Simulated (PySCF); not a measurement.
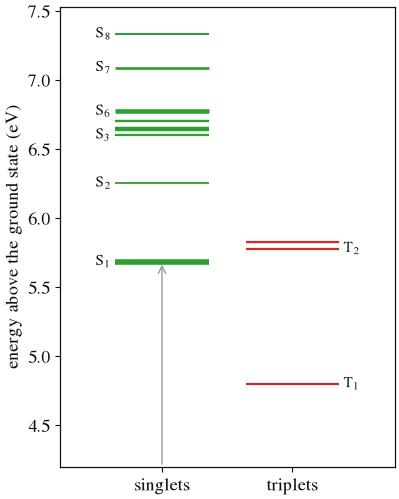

State diagram of C₅H₁₀AsB, SMILES B[C@@H]([AsH2])[C@H]1[C@@H]2C[C@@H]21. Vertical TDDFT excitations, CAM-B3LYP/def2-SVPD, PySCF, at a GFN2-xTB geometry (no frequency check), gas phase. Triplets in the Tamm-Dancoff approximation; only the lowest 8 singlets and 3 triplets were computed. Thicker singlet lines are brighter; the arrow marks the brightest. S0, at zero, lies below the range drawn.

### What is the vertical gap between S1 and T1?

0.89 eV: S1 at 5.68 eV, T1 at 4.80 eV.

### What are the energy, strength and character of the state that the arrow marks?

S1 at 5.68 eV (218 nm), f = 0.124, mainly HOMO → LUMO (79 %).

### How many of the triplet levels drawn lie below S1?

1 of 3 (T1 4.80 eV, T2 5.78 eV, T3 5.83 eV; S1 5.68 eV).

Note: the tight-binding geometry is rougher than a DFT one and adds to the error; one conformer of a flexible molecule; core orbitals are frozen in the response.

Time and hardware: the TDDFT CAM-B3LYP/def2-SVPD run behind this (17 atoms in its input) took 2 min on one thread of Arm Neoverse N1, with a peak memory of 1.1 GiB. The host was shared with other jobs, which can slow a run.
